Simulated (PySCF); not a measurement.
# Spin–spin coupling calculation, with input and output: C2H2N2

The run: spin–spin coupling calculation of C2H2N2 (N-Cyanomethanimine), SMILES C=NC#N. Method and program: BHandHLYP/pcJ-1 indirect spin-spin coupling, non-relativistic, gas phase (PySCF 2.14.0).

The geometry comes from this level: PBE0-D3(BJ)/def2-SVP.

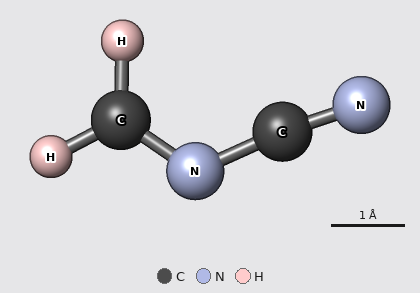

Figure 1. The input geometry (ball-and-stick view, seen on its broad side). Bond lengths as drawn: C–H 1.10 Å and C–N 1.16 to 1.33 Å.

Input file:
```
{"job": {"kind": "j", "xc": "BHandHLYP", "basis": "pcJ-1"}, "charge": 0, "multiplicity": 1}
C     -0.944235    -0.025309     0.121739
N      0.126530    -0.627716     0.454120
C      1.327413    -0.120116     0.175605
N      2.420095     0.229608    -0.016594
H     -0.963719     0.940776    -0.409124
H     -1.902944    -0.493263     0.377983
```

The first line tells a small driver script what to run in PySCF; the rest is the geometry in Å.

Hardware: 1 CPU thread, shared host.

Launched with:
```bash
OMP_NUM_THREADS=1 python <driver script> task.json out
```

Output:
```
coarse grid: 5536 points
cycle   1  E = -186.6466412090  dE =  6.212e-01  |g| = 5.358e-01  |ddm| = 2.194e+00
cycle   2  E = -186.5353177852  dE =  1.113e-01  |g| = 9.139e-01  |ddm| = 9.205e-01
cycle   3  E = -186.7238010017  dE = -1.885e-01  |g| = 6.475e-02  |ddm| = 5.760e-01
cycle   4  E = -186.7240766528  dE = -2.757e-04  |g| = 6.048e-02  |ddm| = 7.839e-02
cycle   5  E = -186.7248471803  dE = -7.705e-04  |g| = 8.008e-03  |ddm| = 3.559e-02
cycle   6  E = -186.7248633534  dE = -1.617e-05  |g| = 1.768e-03  |ddm| = 8.743e-03
cycle   7  E = -186.7248644957  dE = -1.142e-06  |g| = 7.159e-04  |ddm| = 2.343e-03
final grid: 55144 points
cycle   8  E = -186.7454391157  dE = -2.114e-05  |g| = 1.414e-03  |ddm| = 5.356e-03
cycle   9  E = -186.7454391471  dE = -3.135e-08  |g| = 1.446e-03  |ddm| = 1.864e-03
cycle  10  E = -186.7454395801  dE = -4.330e-07  |g| = 4.584e-04  |ddm| = 1.071e-03
cycle  11  E = -186.7454396201  dE = -3.997e-08  |g| = 1.792e-04  |ddm| = 3.287e-04
cycle  12  E = -186.7454396267  dE = -6.594e-09  |g| = 2.928e-05  |ddm| = 1.120e-04
cycle  13  E = -186.7454396270  dE = -2.859e-10  |g| = 9.477e-06  |ddm| = 3.245e-05
```

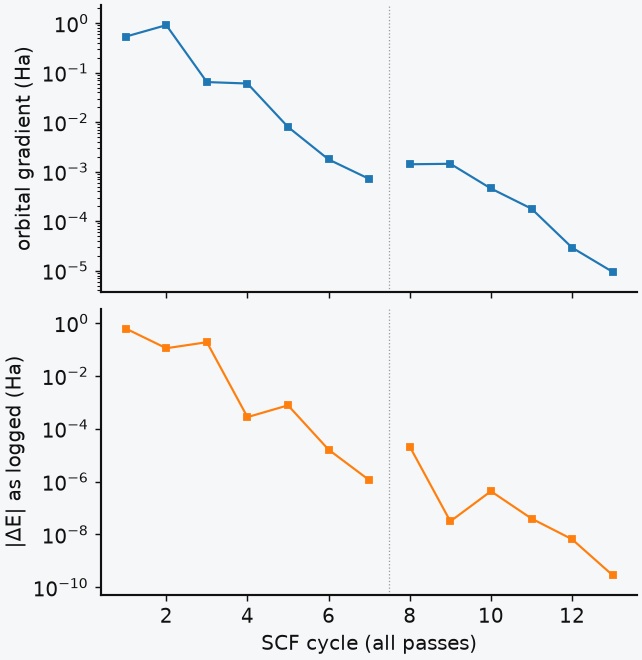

Figure 2. Convergence of the self-consistent field: orbital gradient and size of the energy change against the SCF cycle. The dotted line marks the change from a coarse to the final integration grid. The first 7 cycles use a coarse grid, the final grid takes over at cycle 8, and the field converges after 13 cycles in all.

```
converged SCF energy = -186.7454396270

Indirect spin-spin couplings (Hz)
  i      j    bonds     total        FC       PSO       DSO        SD
  0 C    1 N    1    -17.940   -22.530     8.790    -0.046    -4.154
  0 C    2 C    2    -16.129   -14.434     0.465    -0.084    -2.077
  0 C    3 N    3     -5.565    -4.053     0.855     0.055    -2.422
  0 C    4 H    1    191.925   191.567    -0.644     0.563     0.439
  0 C    5 H    1    213.832   213.556    -0.594     0.521     0.349
  1 N    2 C    1    -18.435   -18.857     1.866    -0.091    -1.353
  1 N    3 N    2     -6.077    -2.824    -1.607    -0.034    -1.612
  1 N    4 H    2      6.222     5.069     0.999     0.279    -0.124
  1 N    5 H    2    -12.066   -13.479     1.326     0.213    -0.125
  2 C    3 N    1    -31.705   -19.592    -2.964    -0.015    -9.134
  2 C    4 H    3     17.273    17.273     0.126     0.021    -0.146
  2 C    5 H    3     28.420    28.048     0.659    -0.606     0.320
  3 N    4 H    4      1.266     1.086     0.120     0.107    -0.047
  3 N    5 H    4      1.256     1.085    -0.188     0.207     0.152
  4 H    5 H    2     16.850    16.429     3.626    -3.562     0.356
```

Key numbers:

| quantity | value |
| --- | --- |
| outcome | converged |
| total energy | −186.745440 hartree |
| HOMO | −9.83 eV |
| LUMO | −1.36 eV |
| dipole moment | 4.83 D |
| wall time | 7.8 s |
| peak memory | 0.44 GiB |

Hardware: one thread of Arm Neoverse V1. The machine was shared with other jobs.
